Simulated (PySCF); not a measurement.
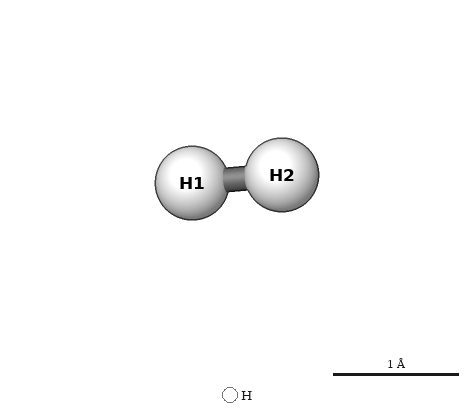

Atoms carry their numbers in the input. The computed structure is the end point of a PBE0-D4/def2-TZVP optimisation. No frequency run is at hand to confirm it as a minimum.

Which atoms are bonded, and how long are the bonds?

```tsv
bond	length (Å)
H1–H2	0.746
```

Timing: the PBE0-D4/def2-TZVP relaxation behind this (2 atoms in its input) needed 3 s on 4 threads of Intel Xeon at 2.5 GHz. The host was shared with other jobs, which can slow a run.
